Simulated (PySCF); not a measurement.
# C2H8BN: spin–spin coupling calculation

The run: spin–spin coupling calculation of C2H8BN, SMILES CCBN. Method and program: B3LYP/pcJ-1 indirect spin-spin coupling, non-relativistic, gas phase (PySCF 2.14.0).

The geometry comes from this level: PBE0-D3(BJ)/def2-SVP. It belongs to a series of runs on one base structure; here: H on B replaced by C2H5.

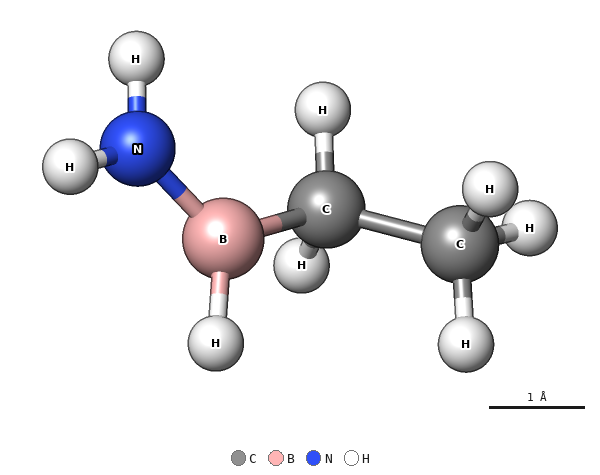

**Figure 1.** The input geometry (ball-and-stick view, seen at a tilt). Bond lengths as drawn: B–C 1.58 Å, B–H 1.22 Å, B–N 1.39 Å, C–C 1.53 Å, C–H 1.10 to 1.11 Å and H–N 1.01 Å.

## Input file
```
{"job": {"kind": "j", "xc": "B3LYP", "basis": "pcJ-1"}, "charge": 0, "multiplicity": 1}
C     -1.679935    -0.035504    -0.067821
C     -0.306518    -0.626723     0.251889
B      0.880781     0.115920    -0.476001
N      1.989097     0.608809     0.209262
H     -1.868126    -0.027491    -1.153268
H     -2.497880    -0.602449     0.404764
H     -1.763021     1.006886     0.280029
H     -0.283597    -1.679131    -0.090697
H     -0.151337    -0.664441     1.345346
H      0.856671     0.278511    -1.681038
H      2.762090     1.074175    -0.247085
H      2.099098     0.524851     1.212417
```

The first line tells a small driver script what to run in PySCF; the rest is the geometry in Å.

Hardware: 1 CPU thread, shared host.

Launch command:
```bash
OMP_NUM_THREADS=1 python <driver script> task.json out
```

## Log
```
coarse grid: 9280 points
cycle   1  E = -160.6087852967  dE =  9.181e-02  |g| = 5.097e-01  |ddm| = 2.458e+00
cycle   2  E = -160.5741157714  dE =  3.467e-02  |g| = 6.476e-01  |ddm| = 8.851e-01
cycle   3  E = -160.6741276092  dE = -1.000e-01  |g| = 5.201e-02  |ddm| = 4.902e-01
cycle   4  E = -160.6744852563  dE = -3.576e-04  |g| = 3.568e-02  |ddm| = 5.692e-02
cycle   5  E = -160.6747704934  dE = -2.852e-04  |g| = 7.057e-03  |ddm| = 2.489e-02
cycle   6  E = -160.6747812588  dE = -1.077e-05  |g| = 1.479e-03  |ddm| = 5.688e-03
cycle   7  E = -160.6747818093  dE = -5.505e-07  |g| = 2.039e-04  |ddm| = 1.334e-03
final grid: 87592 points
cycle   8  E = -160.7022761986  dE = -6.396e-05  |g| = 6.735e-03  |ddm| = 1.306e-02
cycle   9  E = -160.7022671700  dE =  9.029e-06  |g| = 9.362e-03  |ddm| = 9.669e-03
cycle  10  E = -160.7022860541  dE = -1.888e-05  |g| = 6.933e-04  |ddm| = 5.471e-03
cycle  11  E = -160.7022860984  dE = -4.436e-08  |g| = 5.380e-04  |ddm| = 7.832e-04
cycle  12  E = -160.7022861650  dE = -6.657e-08  |g| = 2.305e-05  |ddm| = 3.491e-04
cycle  13  E = -160.7022861651  dE = -1.119e-10  |g| = 6.478e-06  |ddm| = 2.643e-05
```

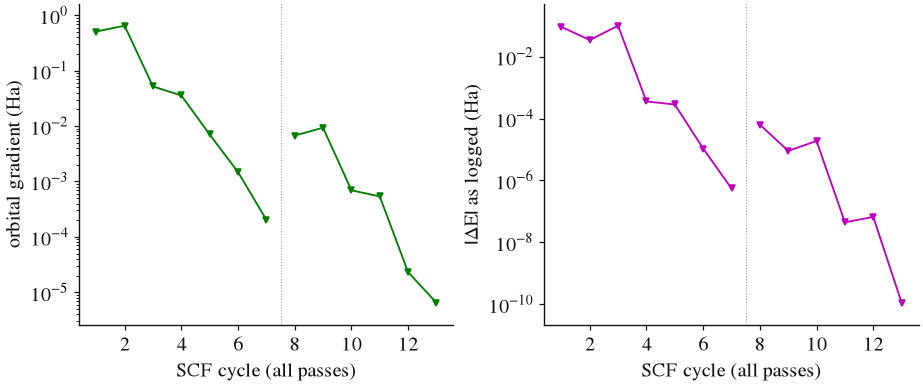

**Figure 2.** Convergence of the self-consistent field: orbital gradient and size of the energy change against the SCF cycle. The dotted line marks the change from a coarse to the final integration grid. The first 7 cycles use a coarse grid, the final grid takes over at cycle 8, and the field converges after 13 cycles in all.

```
converged SCF energy = -160.7022861651

Indirect spin-spin couplings (Hz)
  i      j    bonds     total        FC       PSO       DSO        SD
  0 C    1 C    1     34.409    34.284    -0.024     0.148         -
  0 C    2 B    2     -0.589    -0.453    -0.087     0.004    -0.053
  0 C    3 N    3     -1.489    -1.480    -0.051     0.019     0.023
  0 C    4 H    1    131.983   130.216     1.222     0.545         -
  0 C    5 H    1    133.920   132.146     1.245     0.529         -
  0 C    6 H    1    131.292   129.470     1.276     0.547         -
  0 C    7 H    2     -6.534    -6.598     0.300    -0.236         -
  0 C    8 H    2     -3.057    -3.118     0.308    -0.247         -
  0 C    9 H    3      2.523     2.517     0.043    -0.037         -
  0 C   10 H    4     -0.159    -0.149     0.311    -0.322         -
  0 C   11 H    4     -0.521    -0.509     0.183    -0.194         -
  1 C    2 B    1     57.958    58.799    -1.530     0.218     0.471
  1 C    3 N    2     -1.596    -1.783     0.186     0.006    -0.004
  1 C    4 H    2     -2.607    -2.711     0.346    -0.243         -
  1 C    5 H    2     -3.869    -3.892     0.299    -0.276         -
  1 C    6 H    2     -1.962    -2.036     0.316    -0.241         -
  1 C    7 H    1    119.201   116.905     1.580     0.715         -
  1 C    8 H    1    123.345   121.130     1.480     0.734         -
  1 C    9 H    2     10.270    10.439    -0.040    -0.129         -
  1 C   10 H    3      8.961     9.052     0.428    -0.519         -
  1 C   11 H    3      4.081     4.225    -0.124    -0.020         -
  2 B    3 N    1    -28.468   -31.258     3.265    -0.067    -0.409
  2 B    4 H    3      3.130     3.252    -0.175     0.062    -0.009
  2 B    5 H    3     11.331    11.297     0.513    -0.506     0.027
  2 B    6 H    3      1.966     1.944    -0.001     0.025    -0.001
  2 B    7 H    2     -6.902    -7.000     0.037    -0.108     0.169
  2 B    8 H    2     -5.596    -5.362    -0.058    -0.230     0.053
  2 B    9 H    1    132.276   132.339    -1.134     0.823     0.248
  2 B   10 H    2     -0.286     1.073    -0.199    -1.028    -0.132
  2 B   11 H    2     -0.240     1.178    -0.269    -0.997    -0.152
  3 N    5 H    4     -0.497    -0.502    -0.118     0.117     0.007
  3 N    7 H    3     -1.976    -2.029    -0.056     0.111    -0.001
  3 N    8 H    3     -3.447    -3.568     0.095    -0.010     0.036
  3 N    9 H    2     -5.655    -6.156     0.409     0.100    -0.007
  3 N   10 H    1    -86.264   -83.026    -2.658    -0.204    -0.377
  3 N   11 H    1    -84.155   -80.873    -2.696    -0.217    -0.369
  4 H    5 H    2    -13.897   -13.953     2.717    -2.660         -
  4 H    6 H    2    -14.483   -14.544     2.620    -2.559         -
  4 H    7 H    3      3.654     3.757     0.559    -0.662         -
  4 H    8 H    3     17.035    17.126     2.764    -2.855         -
  5 H    6 H    2    -13.548   -13.610     2.696    -2.635         -
  5 H    7 H    3      6.852     6.986     0.486    -0.620         -
  5 H    8 H    3      3.897     4.027     0.493    -0.623         -
  5 H    9 H    4     -0.326    -0.267     1.300    -1.360         -
  5 H   10 H    5      0.371     0.453     1.295    -1.377         -
  6 H    7 H    3     18.704    18.798     2.782    -2.876         -
  6 H    8 H    3      4.005     4.122     0.583    -0.701         -
  7 H    8 H    2    -15.303   -15.502     2.310    -2.111         -
  7 H    9 H    3      1.123     1.170     0.517    -0.564         -
  7 H   10 H    4     -0.636    -0.498     1.627    -1.765         -
  7 H   11 H    4     -1.113    -0.986     0.906    -1.033         -
  8 H    9 H    3      8.102     8.238     1.999    -2.135         -
  8 H   11 H    4     -0.311    -0.317    -1.396     1.402         -
  9 H   10 H    3      6.391     6.757     0.279    -0.644         -
  9 H   11 H    3     15.277    15.632     2.824    -3.180         -
 10 H   11 H    2     -0.446    -1.137     6.288    -5.597         -
```

## Key numbers

| quantity | value |
| --- | --- |
| outcome | converged |
| total energy | −160.702286 hartree |
| HOMO | −8.03 eV |
| LUMO | 0.53 eV |
| dipole moment | 1.78 D |
| wall time | 29 s |
| peak memory | 0.76 GiB |

Hardware: one thread of Intel Xeon at 2.5 GHz. The machine was shared with other jobs.
